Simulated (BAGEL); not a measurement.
# A workflow on singlet CH4BO+

Aim: a single-point energy (singlet CH4BO+, HF/cc-pVDZ), then a single-point energy (doublet CH4BO, NEVPT2(3,3)/cc-pVDZ), then a single-point energy (doublet CH4BO, CASPT2(3,3)/cc-pVDZ) of CH4BO. 

Program for the calculation: BAGEL 1.2.2.

3 further runs of the same task are left out: 3 set aside as unsound or not needed.

### 1 The system as given

CH4BO+: 7 atoms, total charge +1, spin state singlet. SMILES of the parent species: `[BH]OC`. One bond was lengthened or shortened from a relaxed shape. That shape belongs to the parent species and isn't relaxed for this state.

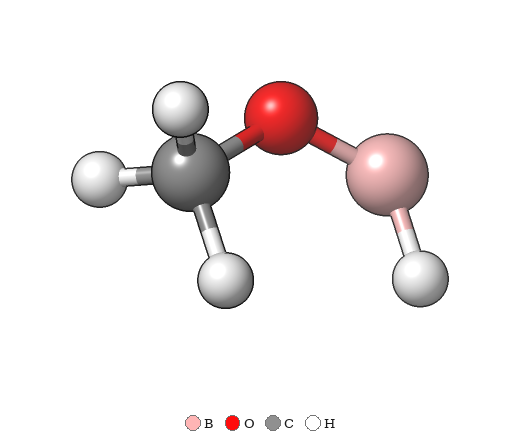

The structure, seen from a chosen angle (boron pink, oxygen red, carbon grey, hydrogen white).

### 2 The energy at HF/cc-pVDZ (density fitting with svp-jkfit) (run 1)

Input file calc.json:

```json
{ "bagel": [

{
  "title": "molecule",
  "basis": "cc-pvdz.json",
  "df_basis": "svp-jkfit",
  "angstrom": true,
  "geometry": [
    { "atom": "B", "xyz": [   -1.276942,   -1.100007,   -0.033181 ] },
    { "atom": "O", "xyz": [   -0.229742,   -0.781407,    0.704219 ] },
    { "atom": "C", "xyz": [    0.684858,    0.264293,    0.383619 ] },
    { "atom": "H", "xyz": [   -1.585842,   -0.548507,   -1.061881 ] },
    { "atom": "H", "xyz": [    0.357800,    0.834000,   -0.687600 ] },
    { "atom": "H", "xyz": [    0.685658,    0.984993,    1.202019 ] },
    { "atom": "H", "xyz": [    1.681558,   -0.167107,    0.285319 ] }
  ]
},
{ "title": "hf", "charge": 1 },
{ "title": "print", "file": "orbitals.molden", "orbitals": true }

]}
```

The basis set cc-pVDZ is read from a file made from the Basis Set Exchange's data (not shown).

Launch:

```sh
$ BAGEL_NUM_THREADS=1 BAGEL calc.json > calc.out
```

The program printed:

```text
* using 1 threads per process

  ===============================================================
  ===============================================================

  *** Geometry ***

  { "atom" : "B", "xyz" : [     -2.413071,     -2.078712,     -0.062703 ] },
  { "atom" : "O", "xyz" : [     -0.434149,     -1.476645,      1.330781 ] },
  { "atom" : "C", "xyz" : [      1.294194,      0.499441,      0.724935 ] },
  { "atom" : "H", "xyz" : [     -2.996807,     -1.036528,     -2.006664 ] },
  { "atom" : "H", "xyz" : [      0.676144,      1.576032,     -1.299376 ] },
  { "atom" : "H", "xyz" : [      1.295706,      1.861367,      2.271487 ] },
  { "atom" : "H", "xyz" : [      3.177684,     -0.315786,      0.539175 ] },

  Number of auxiliary basis functions:      299

  Since a DF basis is specified, we compute 2- and 3-index integrals:
    o Being stored without compression. Storage requirement is 0.009 GB

  Number of basis functions:       62
  Number of electrons      :       23

    * METHOD: MOLECULE                             0.08

  *** RHF ***

  === Nuclear Repulsion ===
    64.0755329884

      * DIIS with orbital gradients will be used.

  === RHF iteration (cc-pvdz.json) ===
      0       -139.26205114          0.01807915           0.01
      1       -139.35338562          0.01483609           0.01
      2       -139.41376259          0.00205000           0.01
      3       -139.41581832          0.00033010           0.01
      4       -139.41588882          0.00010387           0.01
      5       -139.41589731          0.00003355           0.01
      6       -139.41589826          0.00001310           0.01
      7       -139.41589837          0.00000435           0.01
      8       -139.41589839          0.00000153           0.01
      9       -139.41589840          0.00000062           0.01
     10       -139.41589840          0.00000024           0.01
     11       -139.41589840          0.00000009           0.01
     12       -139.41589840          0.00000002           0.01
     13       -139.41589840          0.00000001           0.01
    * SCF iteration converged.

    * Permanent dipole moment:
           (    1.292318,     0.528264,     0.740220) a.u.

    * METHOD: HF                                   0.24

    * METHOD: PRINT                                0.01

  ===============================================================
```

Run time: 0.46 s. Hardware: 1 thread of Arm Neoverse V1, shared host; peak memory 0.14 GiB.

### 3 Doublet neutral CH4BO: the energy at NEVPT2(3,3)/cc-pVDZ (density fitting with svp-jkfit) (run 2)

Input file nevpt2.json:

```json
{ "bagel": [

{
  "title": "molecule",
  "basis": "cc-pvdz.json",
  "df_basis": "svp-jkfit",
  "angstrom": "true",
  "geometry": [
    { "atom": "B", "xyz": [      -1.276942,      -1.100007,      -0.033181 ] },
    { "atom": "O", "xyz": [      -0.229742,      -0.781407,       0.704219 ] },
    { "atom": "C", "xyz": [       0.684858,       0.264293,       0.383619 ] },
    { "atom": "H", "xyz": [      -1.585842,      -0.548507,      -1.061881 ] },
    { "atom": "H", "xyz": [       0.357800,       0.834000,      -0.687600 ] },
    { "atom": "H", "xyz": [       0.685658,       0.984993,       1.202019 ] },
    { "atom": "H", "xyz": [       1.681558,      -0.167107,       0.285319 ] }
  ]
},

{ "title": "hf", "charge": 1 },

{
  "title": "casscf",
  "nstate": 1,
  "nact": 3,
  "nclosed": 10,
  "charge": 0,
  "nspin": 1,
  "active": [11, 12, 14],
  "maxiter": 200,
  "natocc": "true"
},

{
  "title": "nevpt2",
  "nstate": 1,
  "nact": 3,
  "nclosed": 10,
  "charge": 0,
  "nspin": 1,
  "active": [11, 12, 14],
  "maxiter": 200,
  "natocc": "true",
  "ncore": 3
},

{ "title": "print", "file": "orbitals.molden", "orbitals": "true" }

]}
```

The basis set cc-pVDZ is read from a file made from the Basis Set Exchange's data (not shown).

Launch:

```sh
$ BAGEL_NUM_THREADS=1 BAGEL nevpt2.json > nevpt2.out
```

The program printed:

```text
* using 1 threads per process

  ===============================================================
  ===============================================================

  *** Geometry ***

  { "atom" : "B", "xyz" : [     -2.413071,     -2.078712,     -0.062703 ] },
  { "atom" : "O", "xyz" : [     -0.434149,     -1.476645,      1.330781 ] },
  { "atom" : "C", "xyz" : [      1.294194,      0.499441,      0.724935 ] },
  { "atom" : "H", "xyz" : [     -2.996807,     -1.036528,     -2.006664 ] },
  { "atom" : "H", "xyz" : [      0.676144,      1.576032,     -1.299376 ] },
  { "atom" : "H", "xyz" : [      1.295706,      1.861367,      2.271487 ] },
  { "atom" : "H", "xyz" : [      3.177684,     -0.315786,      0.539175 ] },

  Number of auxiliary basis functions:      299

  Since a DF basis is specified, we compute 2- and 3-index integrals:
    o Being stored without compression. Storage requirement is 0.009 GB

  Number of basis functions:       62
  Number of electrons      :       23

    * METHOD: MOLECULE                             0.08

  *** RHF ***

  === Nuclear Repulsion ===
    64.0755329884

      * DIIS with orbital gradients will be used.

  === RHF iteration (cc-pvdz.json) ===
      0       -139.26205114          0.01807915           0.01
      1       -139.35338562          0.01483609           0.01
      2       -139.41376259          0.00205000           0.01
      3       -139.41581832          0.00033010           0.01
      4       -139.41588882          0.00010387           0.01
      5       -139.41589731          0.00003355           0.01
      6       -139.41589826          0.00001310           0.01
      7       -139.41589837          0.00000435           0.01
      8       -139.41589839          0.00000153           0.01
      9       -139.41589840          0.00000062           0.01
     10       -139.41589840          0.00000024           0.01
     11       -139.41589840          0.00000009           0.01
     12       -139.41589840          0.00000002           0.01
     13       -139.41589840          0.00000001           0.01
    * SCF iteration converged.

    * Permanent dipole moment:
           (    1.292318,     0.528264,     0.740220) a.u.

    * METHOD: HF                                   0.24

  ---------------------------
      CASSCF calculation
  ---------------------------

    ==== Active orbitals : =====
         Orbital 11
         Orbital 12
         Orbital 14
    ============================

    * nstate   :      1
    * nclosed  :     10
    * nact     :      3
    * nvirt    :     49
  === CASSCF iteration (cc-pvdz.json) ===

    * Using the second-order algorithm

      0  0      -139.66185721     2.07e-02      0.01

      1  0      -139.70001145     1.23e-03      0.09

      2  0      -139.71467187     1.84e-03      0.09

      3  0      -139.72005480     4.32e-04      0.08

      4  0      -139.72024461     6.87e-05      0.08

      5  0      -139.72024677     1.24e-05      0.08

      6  0      -139.72024681     2.39e-06      0.08

      7  0      -139.72024681     5.32e-07      0.09

      8  0      -139.72024681     1.26e-07      0.08

      9  0      -139.72024681     3.07e-08      0.08

     10  0      -139.72024681     7.55e-09      0.07

    * Second-order optimization converged. *

     guess   0:   closed 1..                  open .1.

  === FCI iteration ===

      0  0      -139.69922143     5.68e-02      0.00
      1  0      -139.72023958     9.54e-04      0.00
      2  0      -139.72024676     7.40e-05      0.00
      3  0      -139.72024681     1.65e-06      0.00
      4  0      -139.72024681     1.66e-07      0.00
      5  0      -139.72024681     3.96e-09      0.00
      6  0 *    -139.72024681     3.25e-11      0.00

     * ci vector, state   0, <S^2> = 0.7500
       2a.     0.9924685972
       .a2     0.1222410164

    * METHOD: CASSCF                               0.86

    * freezing 3 orbitals

  === DF-NEVPT2 calculation ===

    * 3-index integral transformation done
    * assembly done

      NEVPT2 correlation energy:   -0.3738675638      0.07

          (+0)     -0.2968509658
          (+0)'    -0.0164739948
          (+1)     -0.0120519949
          (+1)'    -0.0001731814
          (+2)     -0.0002277456
          (-1)     -0.0388949219
          (-1)'    -0.0003641746
          (-2)     -0.0088305848

      NEVPT2 total energy:       -140.0941143764

    * METHOD: NEVPT2                               0.11

    * METHOD: PRINT                                0.01

  ===============================================================
```

Wall time 1.4 s (1 thread of Arm Neoverse V1, shared host); peak memory 0.14 GiB.

### 4 Doublet neutral CH4BO: a single-point energy at CASPT2(3,3)/cc-pVDZ (density fitting with svp-jkfit) (run 3)

Edit calc.json of step 2 so:

```diff
@@ -18,3 +18,5 @@
 { "title": "hf", "charge": 1 },
-{ "title": "print", "file": "orbitals.molden", "orbitals": true }
+{ "title": "casscf", "nstate": 1, "nact": 3, "nclosed": 10, "nspin": 1, "active": [11, 12, 14], "maxiter": 200, "natocc": true },
+{ "title": "print", "file": "orbitals.molden", "orbitals": true },
+{ "title": "smith", "method": "caspt2", "ms": true, "xms": true, "sssr": true, "shift": 0.2, "shift_imag": true, "ncore": 3 }
```

The basis set cc-pVDZ is read from a file made from the Basis Set Exchange's data (not shown).

Launch:

```sh
$ BAGEL_NUM_THREADS=1 BAGEL calc.json > calc.out
```

The program printed:

```text
* using 1 threads per process

  ===============================================================
  ===============================================================

  *** Geometry ***

  { "atom" : "B", "xyz" : [     -2.413071,     -2.078712,     -0.062703 ] },
  { "atom" : "O", "xyz" : [     -0.434149,     -1.476645,      1.330781 ] },
  { "atom" : "C", "xyz" : [      1.294194,      0.499441,      0.724935 ] },
  { "atom" : "H", "xyz" : [     -2.996807,     -1.036528,     -2.006664 ] },
  { "atom" : "H", "xyz" : [      0.676144,      1.576032,     -1.299376 ] },
  { "atom" : "H", "xyz" : [      1.295706,      1.861367,      2.271487 ] },
  { "atom" : "H", "xyz" : [      3.177684,     -0.315786,      0.539175 ] },

  Number of auxiliary basis functions:      299

  Since a DF basis is specified, we compute 2- and 3-index integrals:
    o Being stored without compression. Storage requirement is 0.009 GB

  Number of basis functions:       62
  Number of electrons      :       23

    * METHOD: MOLECULE                             0.08

  *** RHF ***

  === Nuclear Repulsion ===
    64.0755329884

      * DIIS with orbital gradients will be used.

  === RHF iteration (cc-pvdz.json) ===
      0       -139.26205114          0.01807915           0.01
      1       -139.35338562          0.01483609           0.01
      2       -139.41376259          0.00205000           0.01
      3       -139.41581832          0.00033010           0.01
      4       -139.41588882          0.00010387           0.01
      5       -139.41589731          0.00003355           0.01
      6       -139.41589826          0.00001310           0.01
      7       -139.41589837          0.00000435           0.01
      8       -139.41589839          0.00000153           0.01
      9       -139.41589840          0.00000062           0.01
     10       -139.41589840          0.00000024           0.01
     11       -139.41589840          0.00000009           0.01
     12       -139.41589840          0.00000002           0.01
     13       -139.41589840          0.00000001           0.01
    * SCF iteration converged.

    * Permanent dipole moment:
           (    1.292318,     0.528264,     0.740220) a.u.

    * METHOD: HF                                   0.25

  ---------------------------
      CASSCF calculation
  ---------------------------

    ==== Active orbitals : =====
         Orbital 11
         Orbital 12
         Orbital 14
    ============================

    * nstate   :      1
    * nclosed  :     10
    * nact     :      3
    * nvirt    :     49
  === CASSCF iteration (cc-pvdz.json) ===

    * Using the second-order algorithm

      0  0      -139.66185721     2.07e-02      0.01

      1  0      -139.70001145     1.23e-03      0.09

      2  0      -139.71467187     1.84e-03      0.09

      3  0      -139.72005480     4.32e-04      0.08

      4  0      -139.72024461     6.87e-05      0.08

      5  0      -139.72024677     1.24e-05      0.08

      6  0      -139.72024681     2.39e-06      0.08

      7  0      -139.72024681     5.32e-07      0.09

      8  0      -139.72024681     1.26e-07      0.08

      9  0      -139.72024681     3.07e-08      0.08

     10  0      -139.72024681     7.55e-09      0.07

    * Second-order optimization converged. *

     guess   0:   closed 1..                  open .1.

  === FCI iteration ===

      0  0      -139.69922143     5.68e-02      0.00
      1  0      -139.72023958     9.54e-04      0.00
      2  0      -139.72024676     7.40e-05      0.00
      3  0      -139.72024681     1.65e-06      0.00
      4  0      -139.72024681     1.66e-07      0.00
      5  0      -139.72024681     3.96e-09      0.00
      6  0 *    -139.72024681     3.25e-11      0.00

     * ci vector, state   0, <S^2> = 0.7500
       2a.     0.9924685972
       .a2     0.1222410164

    * METHOD: CASSCF                               0.86

    * METHOD: PRINT                                0.01

  === SMITH program ===

    * freezing 3 orbitals

    * Approximate memory requirement for SMITH calulation per MPI process:
      o Storage requirement for T-amplitude, lambda, and residual is 0.01 GB
      o Storage requirement for MO integrals is 0.00 GB
    * Calculating and saving rdm4f

    * Zeroth order energy : state  0       -1.2050803538

    * CASPT2 iteration is performed using orthogonal basis

      -------------------------------------------  CASPT2 iteration  ---------------------------------------------------
       #      aibj      arbs      arbi      airj      risj      airs      arst      rist         Etot      error   time
      ------------------------------------------------------------------------------------------------------------------

       0  -0.29680  -0.01066  -0.04153  -0.01329  -0.00032  -0.01496  -0.00038  -0.00019   -0.3781261  0.0019511   0.04
       1  -0.29699  -0.01073  -0.04163  -0.01344  -0.00035  -0.01531  -0.00039  -0.00020   -0.3790447  0.0003282   0.03
       2  -0.29701  -0.01074  -0.04163  -0.01344  -0.00035  -0.01532  -0.00040  -0.00020   -0.3790754  0.0000682   0.03
       3  -0.29700  -0.01074  -0.04164  -0.01344  -0.00035  -0.01532  -0.00040  -0.00020   -0.3790765  0.0000148   0.03
       4  -0.29700  -0.01074  -0.04164  -0.01344  -0.00035  -0.01532  -0.00040  -0.00020   -0.3790766  0.0000033   0.03
       5  -0.29700  -0.01074  -0.04164  -0.01344  -0.00035  -0.01532  -0.00040  -0.00020   -0.3790766  0.0000006   0.03

      ------------------------------------------------------------------------------------------------------------------

    * CASPT2 energy : state  0     -140.1011023488
        w/o shift correction       -140.0993233926
        reference weight              0.8936291304

    * METHOD: SMITH                                0.26

  ===============================================================
```

Wall time 1.6 s (1 thread of Arm Neoverse V1, shared host); peak memory 0.14 GiB.

### 5 Outcome

| quantity | value |
| --- | --- |
| run 1, HF/cc-pVDZ: total energy | -139.41590 Eh |
| run 1, HF/cc-pVDZ: HOMO energy | -19.44 eV |
| run 1, HF/cc-pVDZ: LUMO energy | -6.67 eV |
| run 1, HF/cc-pVDZ: HOMO–LUMO gap | 12.77 eV |
| doublet neutral CH4BO, run 2: total energy | -140.09411 Eh |
| doublet neutral CH4BO, run 3: total energy | -140.10110 Eh |
